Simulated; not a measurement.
**C₂H₅B₃: molecular dynamics (part 2 of 2)**

The same run, continued: C₂H₅B₃ (closo-1,5-C2B3); RKS BLYP-d3bjatm/def2-SVP. The geometry comes from this level: PBE0-D4/def2-SVP.

Geometry of the input (Å):
```
B  0.1245  0.6725  0.8158
B  0.6640  -0.8239  -0.1167
C  0.6842  0.6411  -0.6329
C  -0.6842  -0.6411  0.6329
B  -0.7885  0.1513  -0.6991
H  0.2645  1.4292  1.7336
H  1.4111  -1.7508  -0.2480
H  1.3402  1.2558  -1.2398
H  -1.3402  -1.2558  1.2398
H  -1.6756  0.3216  -1.4856
```

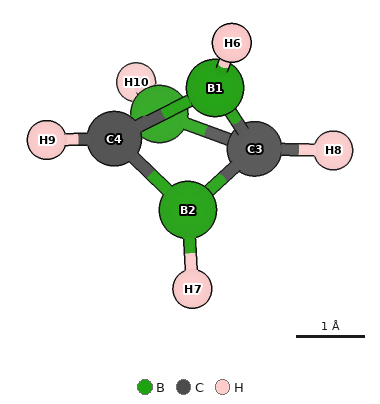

The geometry at step 20 of the log (ball-and-stick view, seen at a tilt; atoms are numbered from 1 in the order of the input).

Trajectory as extended XYZ, continued:
```
10
Properties=species:S:1:pos:R:3:forces:R:3 step=10 time_fs=5.0 energy=-4178.49967 temperature=606.4
B     0.1710    0.7423    0.8082   -0.7028  -0.9627   0.8370
B     0.6599   -0.8066   -0.0919    1.0613  -2.1763  -0.6692
C     0.6810    0.5766   -0.6421    1.4636   3.9478  -0.7810
C    -0.6657   -0.6586    0.6155   -1.9543  -0.4430   1.6248
B    -0.8518    0.1585   -0.6711    1.4037  -0.0022   0.5612
H     0.3168    1.4303    1.8374   -0.0290  -0.3800  -0.9651
H     1.4179   -1.7290   -0.3490   -0.2495   0.1844   0.3303
H     1.4160    1.2918   -1.1328   -0.9631  -1.0803   0.0573
H    -1.3632   -1.3491    1.1736    0.7865   0.8297  -0.2789
H    -1.7021    0.4118   -1.4155   -0.8163   0.0827  -0.7164
10
Properties=species:S:1:pos:R:3:forces:R:3 step=11 time_fs=5.5 energy=-4178.41493 temperature=561.9
B     0.1746    0.7492    0.8084   -0.7490  -1.1992   0.6957
B     0.6602   -0.8066   -0.0891    1.1224  -2.3570  -0.6862
C     0.6786    0.5701   -0.6422    2.1087   4.7605  -1.1796
C    -0.6649   -0.6605    0.6147   -1.8503  -0.2715   1.5832
B    -0.8551    0.1598   -0.6664    0.9399   0.1181   0.1397
H     0.3226    1.4207    1.8384   -0.0133  -0.2672  -0.8616
H     1.4205   -1.7295   -0.3541   -0.2934   0.2273   0.3602
H     1.4396    1.3119   -1.1406   -1.5269  -1.6365   0.4026
H    -1.3565   -1.3477    1.1660    0.6251   0.6796  -0.1325
H    -1.7229    0.4247   -1.4224   -0.3633  -0.0541  -0.3216
10
Properties=species:S:1:pos:R:3:forces:R:3 step=12 time_fs=6.0 energy=-4178.30720 temperature=498.1
B     0.1781    0.7558    0.8090   -0.7869  -1.4497   0.5071
B     0.6609   -0.8074   -0.0865    1.1296  -2.4531  -0.6946
C     0.6763    0.5647   -0.6425    2.5681   5.3349  -1.4279
C    -0.6647   -0.6621    0.6138   -1.6884  -0.0738   1.4981
B    -0.8584    0.1614   -0.6618    0.4965   0.2329  -0.2780
H     0.3295    1.4098    1.8379    0.0042  -0.1325  -0.7190
H     1.4222   -1.7304   -0.3572   -0.3179   0.2506   0.3802
H     1.4609    1.3286   -1.1468   -1.9220  -2.0185   0.6271
H    -1.3503   -1.3450    1.1575    0.4330   0.4970   0.0399
H    -1.7456    0.4355   -1.4319    0.0839  -0.1877   0.0671
10
Properties=species:S:1:pos:R:3:forces:R:3 step=13 time_fs=6.5 energy=-4178.19264 temperature=409.1
B     0.1814    0.7620    0.8097   -0.8170  -1.7064   0.2676
B     0.6620   -0.8086   -0.0838    1.0901  -2.4726  -0.6956
C     0.6740    0.5607   -0.6432    2.8905   5.7048  -1.5586
C    -0.6655   -0.6639    0.6128   -1.4618   0.1416   1.3935
B    -0.8614    0.1631   -0.6569    0.1048   0.3322  -0.6606
H     0.3377    1.3987    1.8352    0.0231   0.0192  -0.5346
H     1.4235   -1.7310   -0.3583   -0.3242   0.2538   0.3896
H     1.4790    1.3406   -1.1529   -2.1960  -2.2661   0.7728
H    -1.3439   -1.3421    1.1499    0.2184   0.2946   0.2223
H    -1.7676    0.4443   -1.4414    0.4721  -0.3009   0.4035
10
Properties=species:S:1:pos:R:3:forces:R:3 step=14 time_fs=7.0 energy=-4178.08798 temperature=322.4
B     0.1845    0.7676    0.8111   -0.8409  -1.9644  -0.0229
B     0.6637   -0.8103   -0.0819    0.9846  -2.4098  -0.6780
C     0.6723    0.5577   -0.6438    3.0951   5.9156  -1.6121
C    -0.6671   -0.6655    0.6118   -1.1848   0.3600   1.2659
B    -0.8645    0.1646   -0.6520   -0.1930   0.4073  -0.9720
H     0.3464    1.3893    1.8305    0.0453   0.1782  -0.3153
H     1.4232   -1.7312   -0.3581   -0.2998   0.2231   0.3853
H     1.4929    1.3471   -1.1598   -2.3750  -2.4086   0.8708
H    -1.3368   -1.3406    1.1426   -0.0082   0.0864   0.4097
H    -1.7869    0.4516   -1.4502    0.7766  -0.3878   0.6686
10
Properties=species:S:1:pos:R:3:forces:R:3 step=15 time_fs=7.5 energy=-4178.00547 temperature=279.5
B     0.1877    0.7730    0.8129   -0.8702  -2.2335  -0.3569
B     0.6659   -0.8127   -0.0806    0.8125  -2.2517  -0.6448
C     0.6713    0.5559   -0.6442    3.2075   5.9865  -1.6067
C    -0.6692   -0.6668    0.6111   -0.8445   0.6045   1.0874
B    -0.8674    0.1664   -0.6475   -0.4001   0.4549  -1.2047
H     0.3548    1.3811    1.8239    0.0753   0.3513  -0.0564
H     1.4211   -1.7312   -0.3572   -0.2438   0.1576   0.3678
H     1.5022    1.3488   -1.1654   -2.4774  -2.4711   0.9271
H    -1.3289   -1.3394    1.1352   -0.2648  -0.1494   0.6191
H    -1.8034    0.4576   -1.4574    1.0056  -0.4492   0.8681
10
Properties=species:S:1:pos:R:3:forces:R:3 step=16 time_fs=8.0 energy=-4177.95475 temperature=257.9
B     0.1907    0.7782    0.8149   -0.8953  -2.4923  -0.7043
B     0.6682   -0.8160   -0.0793    0.6030  -2.0023  -0.6192
C     0.6708    0.5559   -0.6445    3.2211   5.9042  -1.5258
C    -0.6717   -0.6681    0.6105   -0.4755   0.8604   0.8796
B    -0.8709    0.1682   -0.6432   -0.5188   0.4803  -1.3691
H     0.3627    1.3740    1.8177    0.1078   0.5203   0.2086
H     1.4184   -1.7313   -0.3563   -0.1724   0.0750   0.3441
H     1.5066    1.3457   -1.1685   -2.5140  -2.4627   0.9420
H    -1.3213   -1.3382    1.1285   -0.5286  -0.3960   0.8336
H    -1.8183    0.4614   -1.4618    1.1727  -0.4868   1.0105
10
Properties=species:S:1:pos:R:3:forces:R:3 step=17 time_fs=8.5 energy=-4177.93888 temperature=253.5
B     0.1929    0.7830    0.8170   -0.9037  -2.7051  -1.0174
B     0.6703   -0.8196   -0.0778    0.3827  -1.6873  -0.6068
C     0.6705    0.5576   -0.6452    3.1415   5.6887  -1.3800
C    -0.6744   -0.6696    0.6099   -0.1495   1.0733   0.7057
B    -0.8750    0.1699   -0.6391   -0.5770   0.4951  -1.4886
H     0.3703    1.3690    1.8132    0.1331   0.6556   0.4307
H     1.4153   -1.7312   -0.3543   -0.0896  -0.0203   0.3136
H     1.5059    1.3381   -1.1704   -2.4926  -2.3935   0.9251
H    -1.3152   -1.3380    1.1243   -0.7445  -0.5987   1.0076
H    -1.8330    0.4633   -1.4630    1.2995  -0.5078   1.1099
10
Properties=species:S:1:pos:R:3:forces:R:3 step=18 time_fs=9.0 energy=-4177.95601 temperature=270.7
B     0.1947    0.7873    0.8191   -0.8967  -2.8586  -1.2665
B     0.6723   -0.8233   -0.0760    0.1377  -1.3301  -0.5936
C     0.6705    0.5602   -0.6461    2.9814   5.3764  -1.1811
C    -0.6774   -0.6712    0.6099    0.1232   1.2369   0.5701
B    -0.8792    0.1715   -0.6349   -0.5964   0.5053  -1.5730
H     0.3774    1.3664    1.8109    0.1483   0.7447   0.5850
H     1.4109   -1.7307   -0.3509    0.0152  -0.1391   0.2740
H     1.5001    1.3269   -1.1715   -2.4103  -2.2701   0.8772
H    -1.3119   -1.3371    1.1235   -0.8961  -0.7436   1.1301
H    -1.8463    0.4655   -1.4615    1.3938  -0.5219   1.1776
10
Properties=species:S:1:pos:R:3:forces:R:3 step=19 time_fs=9.5 energy=-4178.01138 temperature=291.0
B     0.1961    0.7906    0.8212   -0.8736  -2.9522  -1.4489
B     0.6743   -0.8272   -0.0737   -0.1192  -0.9496  -0.5822
C     0.6712    0.5634   -0.6470    2.7191   4.9585  -0.9302
C    -0.6805   -0.6723    0.6107    0.3172   1.3208   0.4854
B    -0.8835    0.1731   -0.6308   -0.5601   0.5054  -1.6107
H     0.3842    1.3662    1.8099    0.1532   0.7925   0.6764
H     1.4061   -1.7303   -0.3470    0.1293  -0.2701   0.2317
H     1.4892    1.3111   -1.1717   -2.2471  -2.0742   0.7862
H    -1.3107   -1.3362    1.1273   -0.9632  -0.8033   1.1821
H    -1.8562    0.4681   -1.4579    1.4444  -0.5279   1.2100
10
Properties=species:S:1:pos:R:3:forces:R:3 step=20 time_fs=10.0 energy=-4178.10464 temperature=386.6
B     0.1973    0.7932    0.8230   -0.8314  -2.9791  -1.5451
B     0.6760   -0.8315   -0.0713   -0.3619  -0.5674  -0.5830
C     0.6725    0.5674   -0.6479    2.3275   4.3949  -0.6005
C    -0.6838   -0.6731    0.6120    0.4102   1.2973   0.4796
B    -0.8880    0.1746   -0.6271   -0.4644   0.4918  -1.6069
H     0.3916    1.3694    1.8097    0.1429   0.7913   0.6935
H     1.4015   -1.7318   -0.3430    0.2270  -0.3789   0.1951
H     1.4738    1.2912   -1.1693   -1.9703  -1.7760   0.6186
H    -1.3112   -1.3362    1.1363   -0.9251  -0.7527   1.1414
H    -1.8617    0.4698   -1.4529    1.4455  -0.5211   1.2071
10
Properties=species:S:1:pos:R:3:forces:R:3 step=21 time_fs=10.5 energy=-4178.22108 temperature=519.4
B     0.1979    0.7953    0.8248   -0.7621  -2.9391  -1.5586
B     0.6778   -0.8361   -0.0687   -0.5950  -0.1799  -0.5927
C     0.6744    0.5728   -0.6487    1.7444   3.6270  -0.1294
C    -0.6872   -0.6737    0.6132    0.4328   1.2056   0.5330
B    -0.8931    0.1763   -0.6236   -0.2974   0.4695  -1.5583
H     0.3997    1.3758    1.8114    0.1123   0.7321   0.6220
H     1.3963   -1.7358   -0.3378    0.3123  -0.4665   0.1605
H     1.4544    1.2666   -1.1633   -1.5207  -1.3183   0.3271
H    -1.3138   -1.3366    1.1476   -0.8160  -0.6294   1.0364
H    -1.8627    0.4714   -1.4452    1.3895  -0.5009   1.1599
10
Properties=species:S:1:pos:R:3:forces:R:3 step=22 time_fs=11.0 energy=-4178.32812 temperature=630.5
B     0.1978    0.7971    0.8265   -0.6596  -2.8372  -1.4956
B     0.6792   -0.8408   -0.0662   -0.8021   0.2011  -0.6100
C     0.6769    0.5793   -0.6493    0.9048   2.6142   0.5167
C    -0.6909   -0.6735    0.6141    0.3951   1.0431   0.6520
B    -0.8982    0.1780   -0.6206   -0.0805   0.4463  -1.4749
H     0.4095    1.3846    1.8153    0.0600   0.6213   0.4719
H     1.3913   -1.7419   -0.3306    0.3779  -0.5289   0.1291
H     1.4317    1.2371   -1.1556   -0.8282  -0.6463  -0.1345
H    -1.3175   -1.3379    1.1601   -0.6535  -0.4462   0.8780
H    -1.8611    0.4726   -1.4342    1.2862  -0.4675   1.0672
10
Properties=species:S:1:pos:R:3:forces:R:3 step=23 time_fs=11.5 energy=-4178.38532 temperature=657.2
B     0.1976    0.7985    0.8274   -0.5330  -2.6717  -1.3358
B     0.6805   -0.8457   -0.0639   -1.0067   0.5696  -0.6221
C     0.6798    0.5863   -0.6497   -0.2143   1.3682   1.3495
C    -0.6947   -0.6727    0.6148    0.3161   0.8172   0.8161
B    -0.9028    0.1798   -0.6181    0.1661   0.4068  -1.3589
H     0.4201    1.3951    1.8210   -0.0119   0.4640   0.2495
H     1.3862   -1.7488   -0.3233    0.4364  -0.5823   0.0994
H     1.4074    1.2047   -1.1477    0.1490   0.2530  -0.8024
H    -1.3222   -1.3407    1.1739   -0.4421  -0.2055   0.6676
H    -1.8567    0.4729   -1.4215    1.1404  -0.4194   0.9371
10
Properties=species:S:1:pos:R:3:forces:R:3 step=24 time_fs=12.0 energy=-4178.36745 temperature=622.8
B     0.1970    0.7989    0.8276   -0.3955  -2.4588  -1.1155
B     0.6822   -0.8503   -0.0619   -1.2131   0.9081  -0.6230
C     0.6827    0.5934   -0.6493   -1.5686  -0.0224   2.3385
C    -0.6982   -0.6717    0.6157    0.1859   0.5477   1.0106
B    -0.9071    0.1818   -0.6166    0.4637   0.3292  -1.1777
H     0.4298    1.4072    1.8272   -0.0940   0.2816  -0.0058
H     1.3812   -1.7557   -0.3152    0.4975  -0.6384   0.0686
H     1.3837    1.1721   -1.1424    1.3688   1.3156  -1.6606
H    -1.3285   -1.3454    1.1889   -0.1821   0.0884   0.4062
H    -1.8491    0.4717   -1.4079    0.9372  -0.3509   0.7587
10
Properties=species:S:1:pos:R:3:forces:R:3 step=25 time_fs=12.5 energy=-4178.27794 temperature=521.2
B     0.1960    0.7986    0.8278   -0.2662  -2.2394  -0.9075
B     0.6838   -0.8542   -0.0600   -1.3707   1.1637  -0.6278
C     0.6853    0.6003   -0.6484   -3.0021  -1.3984   3.4075
C    -0.7015   -0.6703    0.6164    0.0546   0.2934   1.2073
B    -0.9111    0.1840   -0.6161    0.8117   0.2200  -0.9264
H     0.4375    1.4197    1.8331   -0.1721   0.1067  -0.2408
H     1.3780   -1.7633   -0.3066    0.5243  -0.6513   0.0496
H     1.3616    1.1439   -1.1404    2.6803   2.3957  -2.6275
H    -1.3349   -1.3489    1.2054    0.0689   0.3689   0.1413
H    -1.8394    0.4687   -1.3928    0.6714  -0.2593   0.5243
10
Properties=species:S:1:pos:R:3:forces:R:3 step=26 time_fs=13.0 energy=-4178.16642 temperature=423.0
B     0.1954    0.7978    0.8282   -0.1549  -2.0315  -0.7307
B     0.6849   -0.8575   -0.0583   -1.4576   1.3106  -0.6447
C     0.6872    0.6071   -0.6471   -4.1895  -2.5143   4.3469
C    -0.7049   -0.6688    0.6171   -0.0107   0.1165   1.3559
B    -0.9145    0.1864   -0.6154    1.1935   0.0916  -0.6306
H     0.4431    1.4306    1.8385   -0.2380  -0.0439  -0.4351
H     1.3767   -1.7728   -0.2990    0.4950  -0.5922   0.0490
H     1.3445    1.1227   -1.1436    3.7665   3.2451  -3.4845
H    -1.3401   -1.3486    1.2219    0.2496   0.5672  -0.0680
H    -1.8277    0.4651   -1.3766    0.3460  -0.1491   0.2419
10
Properties=species:S:1:pos:R:3:forces:R:3 step=27 time_fs=13.5 energy=-4178.11770 temperature=353.5
B     0.1950    0.7963    0.8287   -0.0608  -1.8292  -0.5643
B     0.6857   -0.8604   -0.0569   -1.4862   1.3504  -0.6612
C     0.6884    0.6131   -0.6450   -4.6654  -3.0278   4.7693
C    -0.7080   -0.6673    0.6180   -0.0558  -0.0316   1.4926
B    -0.9173    0.1887   -0.6143    1.5683  -0.0444  -0.3304
H     0.4471    1.4410    1.8429   -0.2935  -0.1771  -0.5961
H     1.3768   -1.7847   -0.2916    0.4165  -0.4664   0.0626
H     1.3367    1.1098   -1.1548    4.1738   3.5309  -3.8634
H    -1.3454   -1.3465    1.2382    0.4031   0.7271  -0.2541
H    -1.8158    0.4612   -1.3614    0.0000  -0.0318  -0.0549
10
Properties=species:S:1:pos:R:3:forces:R:3 step=28 time_fs=14.0 energy=-4178.17942 temperature=424.9
B     0.1945    0.7941    0.8295    0.0127  -1.6446  -0.4193
B     0.6867   -0.8632   -0.0559   -1.4963   1.3294  -0.6643
C     0.6888    0.6181   -0.6419   -4.1997  -2.8072   4.4263
C    -0.7113   -0.6657    0.6194   -0.0936  -0.1656   1.6249
B    -0.9196    0.1910   -0.6127    1.9083  -0.1836  -0.0408
H     0.4494    1.4509    1.8453   -0.3361  -0.2852  -0.7115
H     1.3771   -1.7981   -0.2836    0.3210  -0.3142   0.0793
H     1.3395    1.1066   -1.1758    3.6710   3.1189  -3.5168
H    -1.3510   -1.3433    1.2555    0.5486   0.8707  -0.4377
H    -1.8046    0.4577   -1.3484   -0.3358   0.0814  -0.3402
10
Properties=species:S:1:pos:R:3:forces:R:3 step=29 time_fs=14.5 energy=-4178.31035 temperature=508.6
B     0.1940    0.7921    0.8302    0.0628  -1.4936  -0.2968
B     0.6874   -0.8659   -0.0556   -1.4972   1.2739  -0.6465
C     0.6881    0.6221   -0.6378   -3.0160  -2.0612   3.4155
C    -0.7146   -0.6641    0.6212   -0.1027  -0.2751   1.7311
B    -0.9216    0.1933   -0.6107    2.1942  -0.3214   0.2224
H     0.4504    1.4594    1.8447   -0.3641  -0.3572  -0.7700
H     1.3784   -1.8120   -0.2744    0.2171  -0.1499   0.0929
H     1.3511    1.1117   -1.2065    2.4887   2.2170  -2.5523
H    -1.3552   -1.3396    1.2725    0.6616   0.9817  -0.5952
H    -1.7945    0.4551   -1.3375   -0.6443   0.1856  -0.6012
10
Properties=species:S:1:pos:R:3:forces:R:3 step=30 time_fs=15.0 energy=-4178.42318 temperature=589.6
B     0.1937    0.7902    0.8305    0.0959  -1.3501  -0.1516
B     0.6880   -0.8683   -0.0559   -1.4759   1.1763  -0.6105
C     0.6863    0.6257   -0.6329   -1.6001  -1.1646   2.0976
C    -0.7176   -0.6628    0.6231   -0.0668  -0.3411   1.7939
B    -0.9233    0.1952   -0.6082    2.3855  -0.4375   0.4171
H     0.4501    1.4677    1.8435   -0.3857  -0.4210  -0.8173
H     1.3817   -1.8259   -0.2640    0.0979   0.0345   0.1038
H     1.3695    1.1217   -1.2435    1.1070   1.1947  -1.3255
H    -1.3567   -1.3348    1.2880    0.7226   1.0407  -0.7047
H    -1.7877    0.4522   -1.3288   -0.8803   0.2682  -0.8028
```

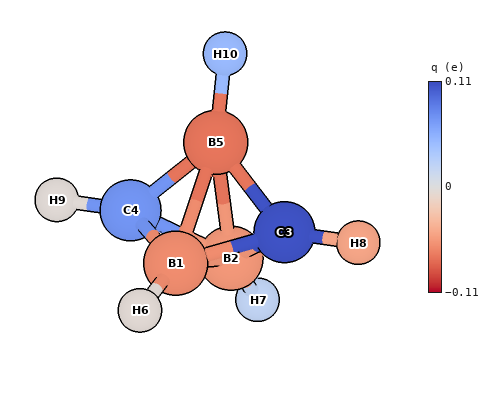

Mulliken charges, as the colour of each atom (ball-and-stick view, seen at a tilt; atoms are numbered from 1 in the order of the input). By element: B −0.07 to −0.06, C +0.07 to +0.11 and H −0.05 to +0.05 e.

Cost: the run behind this (10 atoms in its input) took 74 s (wall time) on 2 threads of Arm Neoverse N1. Command: `dft run in.yaml --threads 2 --pin off --events-out ev --progress --plain --max-ram 4352MiB`. The host was shared with other jobs. The program was a development build.
